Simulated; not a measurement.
# SiH3Cl (chlorosilane): levels of theory compared

Wanted: a comparison of 6 runs (B3LYP/6-31G*, CAM-B3LYP/aug-cc-pVDZ, PBE/aug-cc-pVDZ, PBE0/aug-cc-pVDZ, r2SCAN0/aug-cc-pVDZ, wB97M-V/aug-cc-pVDZ) of SiH3Cl (chlorosilane). 

Program for the calculation: unnamed code.

60 further runs of the same task are left out: 2 that didn't finish, 58 set aside as unsound or not needed.

## Step 1: Starting point

The species is SiH3Cl (5 atoms), meant as a singlet with charge 0. SMILES: `[SiH3]Cl`. The Si1–H5 distance was set to 3.258 Å, away from the relaxed value. At this shape a bond of the SMILES string is far longer than usual.

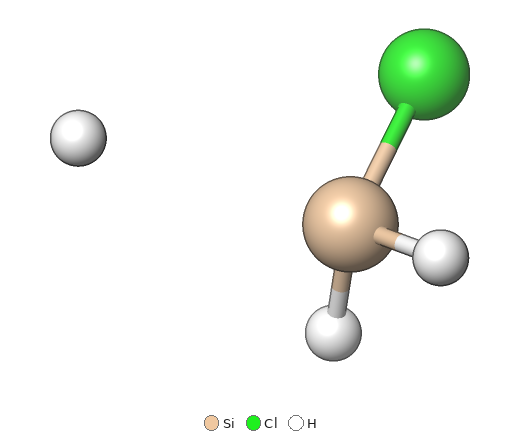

The structure, seen from a chosen angle (silicon light orange, chlorine green, hydrogen white).

## Step 2: A single-point energy at B3LYP/6-31G(d) (Cartesian functions) (run 1)

The input, run.yaml:

```yaml
crystal:
  periodic: [false, false, false]
  atoms:
    - {symbol: Si, position_ang: [-0.017442, -1.753530, 0.057658]}
    - {symbol: Cl, position_ang: [1.932858, -2.285630, 0.418458]}
    - {symbol: H, position_ang: [-0.856342, -2.260430, 1.167658]}
    - {symbol: H, position_ang: [-0.440142, -2.357830, -1.226342]}
    - {symbol: H, position_ang: [-0.190800, 1.495400, -0.104700]}
basis:
  gaussian:
    orbitals: "6-31G*"
hamiltonian:
  xc: {name: B3LYP}
accuracy: high
output: {orbitals: {seedname: orbitals}}
```

Started as:

```
dft run run.yaml --threads 1 --pin off --max-ram 3480MiB --events-out events.jsonl --progress --plain --runs-dir runs
```

The program printed:

```text
Warning: RAYON_NUM_THREADS=1 ignored (pool sized by the plan → 1); use --threads N
Functional definition: B3LYP
  name "B3LYP"
  parameter a0 = 0.2
  parameter ax = 0.72
  parameter ac = 0.81
  exchange = (1 - a0 - ax)*slater_x + ax*b88_x + a0*exact_x
  correlation = (1 - ac)*vwn_rpa_c + ac*lyp_c
863 factors; integrals over basis functions are off by at most 3.2e-9 eV
mean field evaluation 1: about -20444.7706 eV, gradient 1.4e1 eV
mean field evaluation 2: about -20439.1530 eV, gradient 2.5e1 eV
mean field evaluation 4: about -20445.6652 eV, gradient 2.3e0 eV
mean field evaluation 8: about -20445.6822 eV, gradient 7.2e-1 eV
mean field evaluation 16: about -20445.7479 eV, gradient 3.2e-5 eV
mean field -20445.74788601 eV, -751.3673761853 hartree, gradient 8.4e-9 eV, S^2 0.000000; 0 other end points of the search recorded, 0 dependent functions left out
reference -20445.74792223 eV, -751.3673775163 hartree; 17, 17 occupied and 27, 27 virtual orbitals, 863 factors
Total energy: -20445.74792223 eV, -751.3673775163 hartree
```

Run time: 2 s. Hardware: 1 thread of Intel Xeon Platinum 8375C at 2.90GHz (Ice Lake), shared host; peak memory 0.14 GiB.

## Step 3: A single-point energy at CAM-B3LYP/aug-cc-pVDZ (run 2)

The input, molecule.yaml:

```yaml
crystal:
  periodic: [false, false, false]
  atoms:
    - symbol: Si
      position_ang: [-0.017442, -1.753530, 0.057658]
    - symbol: Cl
      position_ang: [1.932858, -2.285630, 0.418458]
    - symbol: H
      position_ang: [-0.856342, -2.260430, 1.167658]
    - symbol: H
      position_ang: [-0.440142, -2.357830, -1.226342]
    - symbol: H
      position_ang: [-0.190800, 1.495400, -0.104700]
basis:
  gaussian: {orbitals: aug-cc-pVDZ}
magnetization: {spin_polarized: false, initial_magnetization: 0}
accuracy: high
hamiltonian: {xc: {name: CAM-B3LYP}}
output: {orbitals: {seedname: orbitals}}
```

Started as:

```
dft run molecule.yaml --threads 1 --pin off --max-ram 3480MiB --events-out events.jsonl --progress --plain --runs-dir runs
```

The program printed:

```text
Warning: RAYON_NUM_THREADS=1 ignored (pool sized by the plan → 1); use --threads N
Functional definition: CAM-B3LYP
  name "CAM-B3LYP"
  parameter alpha = 0.19
  parameter beta = 0.46
  parameter omega = 0.33/bohr
[... 1 set-up line as earlier in the session ...]
  exchange = (1 - alpha - beta)*b88_x + beta*b88_x_sr(omega) + alpha*exact_x + beta*exact_x_lr(omega)
  correlation = (1 - ac)*vwn5_c + ac*lyp_c
1647 factors; integrals over basis functions are off by at most 3.9e-9 eV
502 factors; integrals over basis functions are off by at most 2.0e-9 eV
mean field evaluation 1: about -20445.2736 eV, gradient 1.2e1 eV
mean field evaluation 2: about -20444.6700 eV, gradient 1.5e1 eV
mean field evaluation 4: about -20445.9255 eV, gradient 7.8e-1 eV
mean field evaluation 8: about -20445.9702 eV, gradient 4.1e-2 eV
mean field evaluation 16: about -20445.9702 eV, gradient 2.8e-5 eV
mean field -20445.97018473 eV, -751.3755455125 hartree, gradient 6.2e-8 eV, S^2 0.000000; 0 other end points of the search recorded, 0 dependent functions left out
reference -20445.97020614 eV, -751.3755462993 hartree; 17, 17 occupied and 64, 64 virtual orbitals, 1647 factors
Total energy: -20445.97020614 eV, -751.3755462993 hartree
```

Run time: 4.8 s. Hardware: 1 thread of Intel Xeon Platinum 8375C at 2.90GHz (Ice Lake), shared host; peak memory 0.28 GiB.

Runs 3 to 5 aren't shown in full; the table further down has their settings and results.

## Step 4: The energy at wB97M-V/aug-cc-pVDZ (run 6)

The input, input.yaml:

```yaml
crystal:
  periodic: [false, false, false]
  atoms:
    - {symbol: Si, position_ang: [-0.017442, -1.753530, 0.057658]}
    - {symbol: Cl, position_ang: [1.932858, -2.285630, 0.418458]}
    - {symbol: H, position_ang: [-0.856342, -2.260430, 1.167658]}
    - {symbol: H, position_ang: [-0.440142, -2.357830, -1.226342]}
    - {symbol: H, position_ang: [-0.190800, 1.495400, -0.104700]}
basis:
  gaussian: {orbitals: aug-cc-pVDZ}
hamiltonian: {xc: {name: wB97M-V}}
accuracy: high
output: {orbitals: {seedname: orbitals}}
```

Started as:

```
dft run input.yaml --threads 1 --pin off --max-ram 3480MiB --events-out events.jsonl --progress --plain --runs-dir runs
```

The program printed, shortened:

```text
Warning: RAYON_NUM_THREADS=1 ignored (pool sized by the plan → 1); use --threads N
Functional definition: wB97M-V
  name "wB97M-V"
[...]
  gx(w, u) = 1 - cx + cx01*u + cx10*w
  gss(w, u) = css00 + css04*u^4 + css10*w + css20*w^2 + css43*w^4*u^3
  gos(w, u) = cos00 + cos10*w + (cos20 + cos21*u)*w^2 + (cos60 + cos61*u)*w^6
[...]
      + integral(e_c_pw_mod_opposite_spin*gos(b97_w_opposite, b97_u_opposite)) + vv10(b, c)
1647 factors; integrals over basis functions are off by at most 3.9e-9 eV
460 factors; integrals over basis functions are off by at most 1.8e-9 eV
[...]
mean field -20444.04985941 eV, -751.3049748587 hartree, gradient 1.9e-8 eV, S^2 0.000000; 0 other end points of the search recorded, 0 dependent functions left out
reference -20444.04986788 eV, -751.3049751699 hartree; 17, 17 occupied and 64, 64 virtual orbitals, 1647 factors
Total energy: -20444.04986788 eV, -751.3049751699 hartree
```

Wall time 26 s (1 thread of Intel Xeon Platinum 8375C at 2.90GHz (Ice Lake), shared host); peak memory 0.47 GiB.

## Step 5: All runs side by side

| run | level | Cartesian functions | energy (Eh) | HOMO energy (eV) | LUMO energy (eV) | HOMO–LUMO gap (eV) | wall time |
| --- | --- | --- | --- | --- | --- | --- | --- |
| 1 | B3LYP/6-31G* (Cartesian functions) | yes | -751.367378 | -6.48 | -4.05 | 2.43 | 2 s |
| 2 | CAM-B3LYP/aug-cc-pVDZ | no | -751.375546 | -7.79 | -3.17 | 4.61 | 4.8 s |
| 3 | PBE/aug-cc-pVDZ | no | -751.035815 | -5.96 | -4.66 | 1.30 | 3.6 s |
| 4 | PBE0/aug-cc-pVDZ | no | -751.091335 | -6.73 | -4.06 | 2.68 | 4.5 s |
| 5 | r2SCAN0/aug-cc-pVDZ | no | -751.297287 | -6.84 | -4.06 | 2.77 | 7.2 s |
| 6 | wB97M-V/aug-cc-pVDZ | no | -751.304975 | -8.41 | -2.40 | 6.02 | 26 s |

## Step 6: Results

| quantity | value |
| --- | --- |
| run 6: total energy | -751.30498 Eh |
| run 6: HOMO energy | -8.41 eV |
| run 6: LUMO energy | -2.40 eV |
| run 6: HOMO–LUMO gap | 6.02 eV |

In words: The HOMO–LUMO gap runs from 1.30 eV (PBE/aug-cc-pVDZ) to 6.02 eV (wB97M-V/aug-cc-pVDZ). Totals of different functionals can't be ranked against each other. In runs 1, 2, 3, 4, 5, 6 a closed-shell determinant meets a far-stretched bond, which it describes badly. All runs together took 49 s, the longest 26 s.
